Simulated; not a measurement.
# Structure: Free-standing triangular Co monolayer, spacing 3.0 A

Free-standing triangular Co monolayer, spacing 3.0 A; a = 3.000 Å in the plane. The atoms were relaxed with LDA.

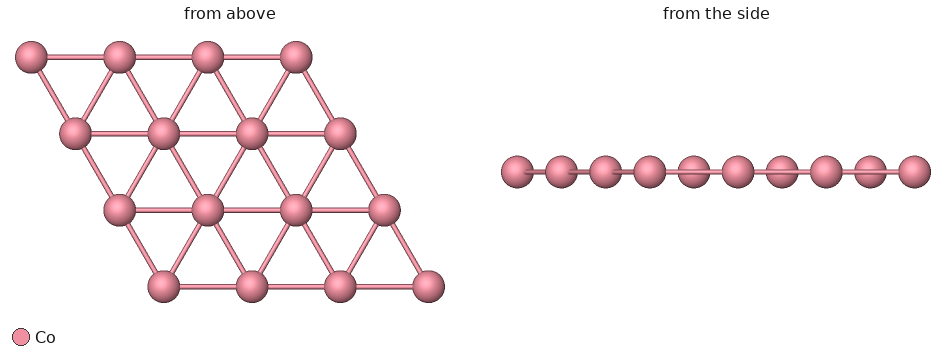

All atoms lie in one plane. Each Co has six Co neighbours, 3.00 Å away.

Cost of the run (relaxation of atoms, LDA, spin-polarised, Co, 1 atom, k-mesh 14×14×1, cutoff 420 eV): 2.3 s of wall time on 4 threads of Arm Neoverse V1, shared host.
